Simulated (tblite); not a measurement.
# C₄H₄F₄O₂: geometry relaxation

The run: geometry relaxation of C₄H₄F₄O₂. Method and program: GFN2-xTB geometry optimisation, gas phase (tblite 0.8.0).

It belongs to a series of runs on one base structure; here: constitutional isomer.

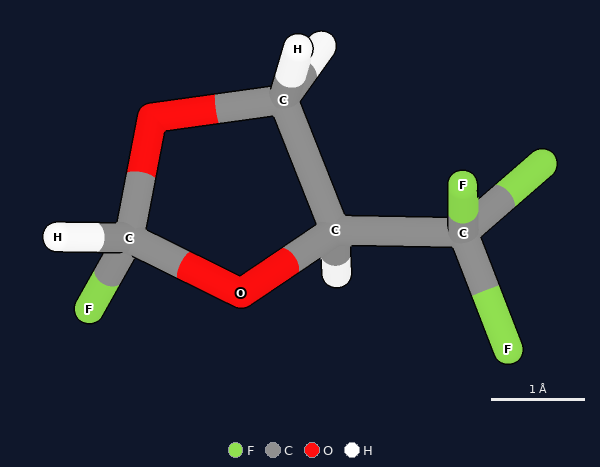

**Figure 1.** The starting structure (stick view, seen at a tilt). Bond lengths as drawn: C–C 1.52 Å, C–F 1.35 to 1.37 Å, C–H 1.08 to 1.11 Å and C–O 1.42 to 1.44 Å.

Input file:
```
{"job": {"kind": "relax", "xc": "GFN2-xTB", "basis": "xTB"}, "charge": 0, "multiplicity": 1}
F      2.628200    -0.743900     0.245800
C      1.804700    -0.036100    -0.592800
O      1.494100     1.170700     0.091200
C      0.076800     1.106600     0.309800
C     -0.226900    -0.377500     0.282300
C     -1.704400    -0.637300     0.034300
F     -2.127100    -0.089500    -1.127100
F     -2.436500    -0.094000     1.037300
F     -1.967000    -1.962300     0.003000
O      0.635500    -0.830500    -0.772800
H      2.323200     0.145700    -1.530000
H     -0.419600     1.649000    -0.487000
H     -0.180800     1.566700     1.284500
H      0.099200    -0.868000     1.199400
```

The first line tells a small driver script what to run in tblite; the rest is the geometry in Å.

Hardware: 1 CPU thread, shared host.

Launched with:
```bash
OMP_NUM_THREADS=1 python <driver script> task.json out
```

The program's output:
```
step      E/eV     max force
  0   -1025.23114    1.895
  1   -1025.35963    0.772
  2   -1025.38964    0.344
  3   -1025.40166    0.311
  4   -1025.41132    0.251
  5   -1025.41719    0.203
  6   -1025.42441    0.237
  7   -1025.43096    0.264
  8   -1025.43717    0.220
  9   -1025.44263    0.220
 10   -1025.44870    0.227
 11   -1025.45661    0.291
 12   -1025.46704    0.291
 13   -1025.47871    0.281
 14   -1025.48953    0.285
 15   -1025.49997    0.238
 16   -1025.50968    0.244
 17   -1025.51775    0.209
 18   -1025.52484    0.247
 19   -1025.53097    0.237
 20   -1025.53456    0.185
 21   -1025.53744    0.145
 22   -1025.53998    0.099
 23   -1025.54292    0.099
 24   -1025.54482    0.147
 25   -1025.54688    0.158
 26   -1025.54843    0.129
 27   -1025.55061    0.121
 28   -1025.55337    0.134
 29   -1025.55656    0.176
 30   -1025.55969    0.187
 31   -1025.56292    0.161
 32   -1025.56621    0.122
 33   -1025.56877    0.148
 34   -1025.56879    0.253
 35   -1025.57157    0.112
 36   -1025.57232    0.078
 37   -1025.57358    0.063
 38   -1025.57406    0.057
 39   -1025.57468    0.050
 40   -1025.57512    0.056
 41   -1025.57573    0.070
 42   -1025.57654    0.083
 43   -1025.57766    0.097
 44   -1025.57884    0.082
 45   -1025.57984    0.069
 46   -1025.58071    0.087
 47   -1025.58159    0.077
 48   -1025.58245    0.073
 49   -1025.58324    0.056
 50   -1025.58387    0.062
 51   -1025.58433    0.070
 52   -1025.58469    0.058
 53   -1025.58501    0.059
 54   -1025.58552    0.072
 55   -1025.58601    0.094
 56   -1025.58675    0.087
 57   -1025.58733    0.066
 58   -1025.58779    0.046
 59   -1025.58811    0.042
 60   -1025.58837    0.036
 61   -1025.58854    0.029
 62   -1025.58866    0.028
 63   -1025.58875    0.023
 64   -1025.58881    0.021
 65   -1025.58885    0.019
 66   -1025.58887    0.013
 67   -1025.58890    0.022
 68   -1025.58893    0.023
 69   -1025.58899    0.021
 70   -1025.58904    0.021
 71   -1025.58910    0.018
 72   -1025.58917    0.028
 73   -1025.58927    0.028
 74   -1025.58936    0.024
 75   -1025.58941    0.021
 76   -1025.58945    0.021
 77   -1025.58951    0.028
 78   -1025.58960    0.036
 79   -1025.58976    0.035
 80   -1025.58992    0.029
 81   -1025.59004    0.018
 82   -1025.59009    0.016
 83   -1025.59012    0.014
 84   -1025.59015    0.010
 85   -1025.59016    0.010
 86   -1025.59017    0.004
```

Trajectory as extended XYZ (Å, eV, eV/Å), 15 of the 87 frames kept, from step=0 to step=86:
```
14
Properties=species:S:1:pos:R:3:forces:R:3 step=0 energy=-1025.23114
F     2.6282   -0.7439    0.2458    0.0680   0.1700  -0.3140
C     1.8047   -0.0361   -0.5928   -1.0100  -0.1540   1.1110
O     1.4941    1.1707    0.0912   -0.7990  -1.4590  -0.9070
C     0.0768    1.1066    0.3098    0.5530   0.7520   1.0550
C    -0.2269   -0.3775    0.2823    0.4430  -0.0900  -0.5140
C    -1.7044   -0.6373    0.0343   -0.1270  -0.5000  -0.3460
F    -2.1271   -0.0895   -1.1271    0.0640  -0.3950   0.7350
F    -2.4365   -0.0940    1.0373    0.2830  -0.3220  -0.6020
F    -1.9670   -1.9623    0.0030   -0.1290   0.8380  -0.0340
O     0.6355   -0.8305   -0.7728    0.6800   1.4840   0.3220
H     2.3232    0.1457   -1.5300    0.0990  -0.1500  -0.1500
H    -0.4196    1.6490   -0.4870   -0.2480   0.0740  -0.2920
H    -0.1808    1.5667    1.2845    0.3030  -0.1230  -0.4170
H     0.0992   -0.8680    1.1994   -0.1800  -0.1260   0.3540
14
Properties=species:S:1:pos:R:3:forces:R:3 step=6 energy=-1025.42441
F     2.6462   -0.7411    0.2408   -0.1770   0.0660   0.0290
C     1.7846   -0.0392   -0.5737   -0.0570   0.0700  -0.0310
O     1.4713    1.1534    0.0485   -0.0230  -0.0720  -0.0870
C     0.0798    1.1295    0.3348    0.1230   0.0550   0.0720
C    -0.2163   -0.3702    0.2869   -0.0520  -0.0310  -0.0590
C    -1.6834   -0.6593    0.0141   -0.1660  -0.0140  -0.0260
F    -2.1311   -0.1139   -1.1160    0.0720  -0.0350  -0.0840
F    -2.4104   -0.1153    1.0056   -0.0690   0.0140   0.0820
F    -1.9880   -1.9532   -0.0114    0.1030  -0.0110  -0.0520
O     0.6342   -0.7642   -0.7775    0.1500  -0.0590   0.1740
H     2.3195    0.1086   -1.5163    0.0650  -0.0410  -0.1100
H    -0.4474    1.6481   -0.4783   -0.0840   0.0130   0.1360
H    -0.1272    1.5931    1.2978    0.1300   0.0480  -0.0080
H     0.0674   -0.8768    1.2226   -0.0160  -0.0010  -0.0360
14
Properties=species:S:1:pos:R:3:forces:R:3 step=12 energy=-1025.46704
F     2.6007   -0.7001    0.2860    0.1600   0.0350   0.0250
C     1.7732   -0.0377   -0.5990    0.0070  -0.1070   0.1540
O     1.4589    1.1777   -0.0518   -0.0280   0.2080  -0.1820
C     0.1013    1.1429    0.3631   -0.0180   0.0540  -0.0370
C    -0.2219   -0.3559    0.3035    0.0130  -0.0840   0.0130
C    -1.6851   -0.6613   -0.0047   -0.0350  -0.0170  -0.0130
F    -2.1139   -0.1445   -1.1534    0.0260   0.1710  -0.0010
F    -2.4435   -0.1445    0.9804   -0.0350   0.0250  -0.1140
F    -1.9534   -1.9623   -0.0495    0.1020  -0.0860   0.0640
O     0.6365   -0.7819   -0.7438   -0.2340  -0.0210  -0.1710
H     2.3307    0.0476   -1.5418   -0.0560  -0.0660   0.0750
H    -0.5156    1.6713   -0.3734    0.0090   0.1120  -0.0430
H     0.0106    1.6348    1.3310    0.0030  -0.2220   0.0760
H     0.0209   -0.8867    1.2313    0.0860  -0.0030   0.1540
14
Properties=species:S:1:pos:R:3:forces:R:3 step=18 energy=-1025.52484
F     2.5581   -0.6007    0.3604   -0.0510   0.1210   0.0400
C     1.7409   -0.0525   -0.6159   -0.0060  -0.0090  -0.1060
O     1.3915    1.2194   -0.2696   -0.0570  -0.0300   0.1040
C     0.1233    1.1626    0.3784   -0.0810  -0.0560   0.0080
C    -0.2300   -0.3419    0.3319    0.0540   0.0630   0.0020
C    -1.6836   -0.6607   -0.0281    0.1730   0.0510   0.0370
F    -2.0612   -0.1273   -1.1905    0.0420  -0.1340   0.0400
F    -2.5253   -0.1776    0.9006    0.0770  -0.0690  -0.0080
F    -1.8602   -1.9809   -0.0822   -0.1880   0.1340  -0.0880
O     0.6085   -0.8116   -0.7114    0.0300  -0.0990   0.0320
H     2.3225   -0.0717   -1.5417    0.0070  -0.0560  -0.0500
H    -0.5850    1.7520   -0.2167    0.0260   0.0050   0.0800
H     0.1969    1.5638    1.3915    0.0040  -0.0680  -0.0300
H     0.0029   -0.8733    1.2711   -0.0290   0.1460  -0.0620
14
Properties=species:S:1:pos:R:3:forces:R:3 step=25 energy=-1025.54688
F     2.5317   -0.5044    0.4014    0.0400  -0.0130  -0.0060
C     1.7234   -0.0566   -0.6310    0.0060   0.0470  -0.0260
O     1.3408    1.2250   -0.3650   -0.0540  -0.0010  -0.0520
C     0.1319    1.1611    0.3835   -0.0550  -0.0450   0.0080
C    -0.2289   -0.3431    0.3379   -0.0260   0.0090   0.0290
C    -1.6711   -0.6634   -0.0450   -0.0010  -0.0200  -0.0080
F    -2.0200   -0.1340   -1.2171   -0.0200   0.0440   0.0410
F    -2.5271   -0.1942    0.8751    0.0000   0.0690  -0.0160
F    -1.8719   -1.9773   -0.1226   -0.0280  -0.0170  -0.0080
O     0.6105   -0.8464   -0.6851    0.0920  -0.0190   0.1270
H     2.3111   -0.1380   -1.5492    0.0300   0.0380  -0.0020
H    -0.6116    1.7924   -0.1117    0.0050  -0.0360  -0.0250
H     0.2911    1.5092    1.4064    0.0440  -0.0020  -0.0050
H    -0.0105   -0.8306    1.3002   -0.0340  -0.0530  -0.0590
14
Properties=species:S:1:pos:R:3:forces:R:3 step=31 energy=-1025.56292
F     2.5569   -0.3932    0.4235    0.0420   0.1420  -0.0630
C     1.7245   -0.0494   -0.6327   -0.0270  -0.0160  -0.0470
O     1.2630    1.2191   -0.4699    0.0760  -0.0490   0.0560
C     0.1305    1.1401    0.3847    0.0280  -0.0310   0.0050
C    -0.2281   -0.3698    0.3513   -0.0170  -0.0310   0.0200
C    -1.6694   -0.6655   -0.0655   -0.0490   0.0620  -0.0260
F    -2.0052   -0.1085   -1.2277    0.0700   0.0240  -0.0900
F    -2.5156   -0.1656    0.8489   -0.0430  -0.0060   0.0880
F    -1.9213   -1.9697   -0.1604    0.0600   0.0550   0.0380
O     0.6583   -0.9082   -0.6118   -0.0300   0.0600  -0.0570
H     2.3111   -0.1444   -1.5509    0.0170  -0.0670   0.0350
H    -0.6395    1.7927   -0.0326   -0.0580  -0.0880   0.0110
H     0.3922    1.4677    1.3956   -0.0190  -0.0310  -0.0240
H    -0.0581   -0.8458    1.3257   -0.0490  -0.0230   0.0510
14
Properties=species:S:1:pos:R:3:forces:R:3 step=37 energy=-1025.57358
F     2.5788   -0.2896    0.4226   -0.0120  -0.0040  -0.0360
C     1.7202   -0.0447   -0.6415    0.0090   0.0000   0.0290
O     1.2170    1.2111   -0.5281   -0.0320  -0.0070   0.0180
C     0.1344    1.1197    0.3881    0.0270   0.0430   0.0140
C    -0.2300   -0.3853    0.3652    0.0420  -0.0270   0.0000
C    -1.6702   -0.6533   -0.0792    0.0280   0.0090   0.0120
F    -1.9756   -0.0864   -1.2456    0.0180   0.0050   0.0050
F    -2.5175   -0.1482    0.8358   -0.0040   0.0040  -0.0560
F    -1.9391   -1.9528   -0.1794    0.0150   0.0180  -0.0040
O     0.6811   -0.9355   -0.5690    0.0070  -0.0340  -0.0090
H     2.3126   -0.1753   -1.5513   -0.0600  -0.0130  -0.0140
H    -0.6660    1.7668    0.0270   -0.0180  -0.0070  -0.0020
H     0.4557    1.4312    1.3854   -0.0140   0.0220   0.0150
H    -0.1022   -0.8582    1.3476   -0.0030  -0.0080   0.0280
14
Properties=species:S:1:pos:R:3:forces:R:3 step=43 energy=-1025.57766
F     2.5877   -0.2387    0.4066    0.0780  -0.0290   0.0150
C     1.7092   -0.0439   -0.6456   -0.0140  -0.0230  -0.0280
O     1.1802    1.2033   -0.5550    0.0220   0.0080  -0.0310
C     0.1363    1.1125    0.4013   -0.0270  -0.0500  -0.0030
C    -0.2232   -0.3966    0.3860   -0.0670   0.0500   0.0490
C    -1.6564   -0.6463   -0.0905   -0.0160  -0.0060   0.0130
F    -1.9336   -0.0718   -1.2611    0.0630  -0.0340  -0.0100
F    -2.5212   -0.1313    0.8011   -0.0130  -0.0050   0.0100
F    -1.9345   -1.9427   -0.1978   -0.0180  -0.0060  -0.0220
O     0.6952   -0.9588   -0.5319   -0.0590   0.0390   0.0640
H     2.2757   -0.1998   -1.5655    0.0360   0.0530  -0.0480
H    -0.6841    1.7503    0.0682    0.0180   0.0080   0.0130
H     0.4892    1.4278    1.3878   -0.0050  -0.0070  -0.0130
H    -0.1209   -0.8644    1.3742    0.0020   0.0030  -0.0060
14
Properties=species:S:1:pos:R:3:forces:R:3 step=49 energy=-1025.58324
F     2.6240   -0.2043    0.3635   -0.0030   0.0020  -0.0370
C     1.6936   -0.0493   -0.6535   -0.0170   0.0240  -0.0220
O     1.1427    1.1890   -0.5754    0.0230   0.0260   0.0410
C     0.1333    1.1054    0.4183   -0.0110  -0.0250   0.0230
C    -0.2271   -0.4002    0.4267    0.0160  -0.0360  -0.0260
C    -1.6445   -0.6423   -0.0973   -0.0040  -0.0120  -0.0300
F    -1.8505   -0.0699   -1.2840   -0.0270   0.0150  -0.0070
F    -2.5396   -0.1139    0.7546   -0.0280  -0.0150  -0.0320
F    -1.9364   -1.9336   -0.2244   -0.0030  -0.0190   0.0490
O     0.7009   -0.9784   -0.4721    0.0510  -0.0220  -0.0080
H     2.2276   -0.2040   -1.5960   -0.0190  -0.0120   0.0270
H    -0.6992    1.7398    0.1111    0.0190   0.0280  -0.0010
H     0.5169    1.4275    1.3902    0.0300   0.0020   0.0070
H    -0.1425   -0.8662    1.4162   -0.0270   0.0440   0.0170
14
Properties=species:S:1:pos:R:3:forces:R:3 step=55 energy=-1025.58601
F     2.6467   -0.1845    0.3311   -0.0010   0.0050  -0.0190
C     1.6844   -0.0483   -0.6597    0.0300   0.0070   0.0350
O     1.1274    1.1866   -0.5774   -0.0260  -0.0350   0.0020
C     0.1335    1.1003    0.4335    0.0470   0.0790  -0.0210
C    -0.2311   -0.4022    0.4433    0.0260   0.0190  -0.0090
C    -1.6401   -0.6441   -0.1081   -0.0100   0.0010   0.0120
F    -1.8170   -0.0741   -1.3008   -0.0200  -0.0490  -0.0270
F    -2.5579   -0.1106    0.7152   -0.0050   0.0230   0.0190
F    -1.9330   -1.9363   -0.2258    0.0190  -0.0040  -0.0200
O     0.7097   -0.9880   -0.4375    0.0070  -0.0120  -0.0190
H     2.1969   -0.2114   -1.6128   -0.0370   0.0030   0.0170
H    -0.6977    1.7436    0.1409    0.0110   0.0050   0.0180
H     0.5427    1.4219    1.3958   -0.0120  -0.0280   0.0130
H    -0.1651   -0.8533    1.4403   -0.0280  -0.0160   0.0000
14
Properties=species:S:1:pos:R:3:forces:R:3 step=61 energy=-1025.58854
F     2.6699   -0.1526    0.2994   -0.0180   0.0020  -0.0040
C     1.6760   -0.0473   -0.6610   -0.0040  -0.0100  -0.0060
O     1.1049    1.1815   -0.5893    0.0010  -0.0080   0.0080
C     0.1420    1.1027    0.4489   -0.0130  -0.0080  -0.0010
C    -0.2372   -0.3967    0.4580   -0.0120   0.0010   0.0020
C    -1.6363   -0.6442   -0.1229    0.0090  -0.0020  -0.0070
F    -1.7940   -0.0991   -1.3298    0.0130   0.0090   0.0060
F    -2.5724   -0.1018    0.6748    0.0210  -0.0040  -0.0140
F    -1.9186   -1.9402   -0.2312   -0.0020  -0.0030   0.0290
O     0.7198   -0.9969   -0.3951   -0.0040   0.0160   0.0110
H     2.1564   -0.2242   -1.6272    0.0180   0.0070  -0.0120
H    -0.6897    1.7575    0.1884    0.0020   0.0160   0.0090
H     0.5814    1.4032    1.4055   -0.0030  -0.0020  -0.0120
H    -0.2027   -0.8422    1.4593   -0.0090  -0.0160  -0.0090
14
Properties=species:S:1:pos:R:3:forces:R:3 step=68 energy=-1025.58893
F     2.6720   -0.1396    0.2911   -0.0010  -0.0010   0.0020
C     1.6717   -0.0474   -0.6632   -0.0060   0.0030  -0.0020
O     1.0936    1.1783   -0.5954    0.0020   0.0110  -0.0030
C     0.1418    1.1015    0.4531   -0.0050  -0.0210   0.0070
C    -0.2384   -0.3975    0.4635   -0.0070  -0.0050  -0.0010
C    -1.6324   -0.6440   -0.1274   -0.0020   0.0030   0.0020
F    -1.7787   -0.1027   -1.3372    0.0020  -0.0130   0.0000
F    -2.5722   -0.0955    0.6611   -0.0030   0.0080  -0.0060
F    -1.9175   -1.9402   -0.2286   -0.0040   0.0060   0.0030
O     0.7233   -1.0008   -0.3823   -0.0020   0.0100   0.0030
H     2.1477   -0.2270   -1.6317    0.0030   0.0050   0.0020
H    -0.6898    1.7618    0.2054    0.0060  -0.0090  -0.0010
H     0.5930    1.3977    1.4052    0.0070   0.0010  -0.0020
H    -0.2147   -0.8451    1.4641    0.0100   0.0030  -0.0040
14
Properties=species:S:1:pos:R:3:forces:R:3 step=74 energy=-1025.58936
F     2.6674   -0.1262    0.2869    0.0140  -0.0020   0.0050
C     1.6653   -0.0434   -0.6663    0.0040   0.0020  -0.0030
O     1.0801    1.1786   -0.6011    0.0050   0.0030  -0.0030
C     0.1437    1.0975    0.4606    0.0020   0.0150  -0.0020
C    -0.2400   -0.3998    0.4677    0.0120   0.0050  -0.0020
C    -1.6310   -0.6444   -0.1310    0.0030  -0.0030  -0.0030
F    -1.7590   -0.1243   -1.3516   -0.0020   0.0000  -0.0110
F    -2.5760   -0.0762    0.6364   -0.0010   0.0120   0.0050
F    -1.9243   -1.9403   -0.2130   -0.0060  -0.0040   0.0060
O     0.7233   -1.0011   -0.3779    0.0060  -0.0140  -0.0070
H     2.1414   -0.2220   -1.6347   -0.0060  -0.0080  -0.0030
H    -0.6871    1.7629    0.2289   -0.0240   0.0030   0.0020
H     0.6134    1.3872    1.4056   -0.0090  -0.0060   0.0160
H    -0.2179   -0.8491    1.4672    0.0020  -0.0030  -0.0020
14
Properties=species:S:1:pos:R:3:forces:R:3 step=80 energy=-1025.58992
F     2.6694   -0.1327    0.2883   -0.0090   0.0030  -0.0070
C     1.6691   -0.0383   -0.6667    0.0010   0.0000  -0.0030
O     1.0855    1.1842   -0.5915    0.0050   0.0150  -0.0110
C     0.1411    1.0961    0.4625   -0.0030  -0.0210   0.0020
C    -0.2364   -0.4035    0.4606   -0.0140  -0.0090   0.0030
C    -1.6321   -0.6448   -0.1304   -0.0030   0.0080   0.0030
F    -1.7575   -0.1477   -1.3612    0.0010  -0.0140   0.0200
F    -2.5672   -0.0475    0.6292    0.0180  -0.0130  -0.0180
F    -1.9438   -1.9383   -0.1839    0.0040   0.0210   0.0030
O     0.7248   -0.9974   -0.3924   -0.0090   0.0070   0.0040
H     2.1460   -0.2100   -1.6355    0.0110   0.0040  -0.0110
H    -0.6954    1.7558    0.2298    0.0210   0.0000  -0.0070
H     0.6022    1.3834    1.4125   -0.0100   0.0010   0.0120
H    -0.2062   -0.8597    1.4565   -0.0120  -0.0010   0.0090
14
Properties=species:S:1:pos:R:3:forces:R:3 step=86 energy=-1025.59017
F     2.6722   -0.1330    0.2798    0.0000   0.0010   0.0020
C     1.6674   -0.0350   -0.6695    0.0000  -0.0010   0.0010
O     1.0845    1.1874   -0.5864    0.0010  -0.0010  -0.0010
C     0.1414    1.0942    0.4685   -0.0030  -0.0030   0.0010
C    -0.2366   -0.4049    0.4618    0.0000   0.0000  -0.0020
C    -1.6308   -0.6453   -0.1318    0.0000   0.0000   0.0000
F    -1.7464   -0.1696   -1.3713    0.0030   0.0010   0.0000
F    -2.5658   -0.0295    0.6116   -0.0010   0.0010   0.0030
F    -1.9508   -1.9373   -0.1644    0.0000  -0.0020   0.0010
O     0.7245   -0.9956   -0.3936    0.0010   0.0020   0.0010
H     2.1406   -0.2022   -1.6414   -0.0010   0.0010  -0.0020
H    -0.6932    1.7562    0.2373    0.0000   0.0010  -0.0030
H     0.6008    1.3781    1.4204    0.0030   0.0000   0.0020
H    -0.2084   -0.8640    1.4568   -0.0020   0.0010  -0.0030
```

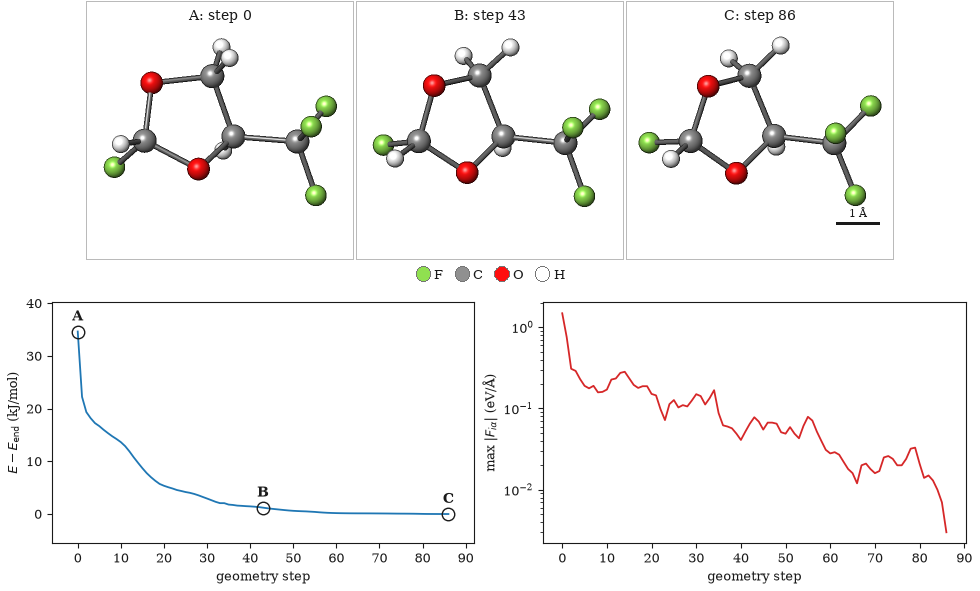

**Figure 2.** Frames of the relaxation (ball-and-stick view, seen on its broad side) above the curves, on which the letters mark them (steps are counted from 0).

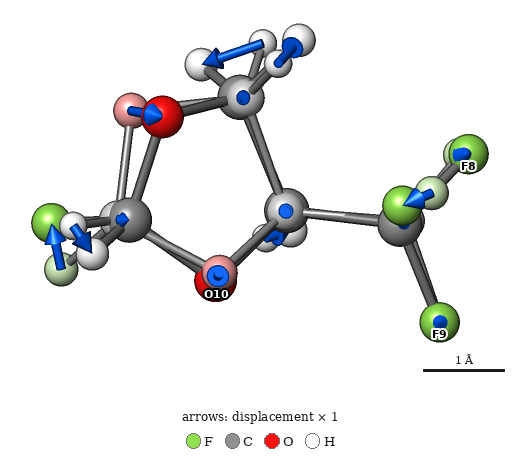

**Figure 3.** Start (faint) and end (solid) with the displacements as blue arrows, at true length (ball-and-stick view, seen on its broad side). The two geometries are laid on each other by the best rigid fit. After 86 geometry steps the energy has fallen by 34.6 kJ/mol. The largest force component goes from 1.5 to 0.003 eV/Å. H13 moves most after the best rigid fit: 0.83 Å. By element the largest moves are H 0.83 Å, O 0.79 Å, F 0.60 Å, C 0.18 Å. Among the contacts that change: C2–O3 1.422 → 1.357 Å, C2–O10 1.425 → 1.374 Å, C4–C5 1.515 → 1.546 Å, C5–O10 1.436 → 1.416 Å. Among the angles that change: C6–C5–O10 114.2° → 108.5°, C2–O10–C5 102.9° → 107.2°, O10–C5–H14 107.3° → 110.9°. (Atoms are counted from 1 in the order of the input.)

Key numbers:

| quantity | value |
| --- | --- |
| outcome | converged |
| total energy | −1025.5902 eV |
| wall time | 0.78 s |
| peak memory | 0.18 GiB |

Hardware: one thread of Arm Neoverse N1. The machine was shared with other jobs.
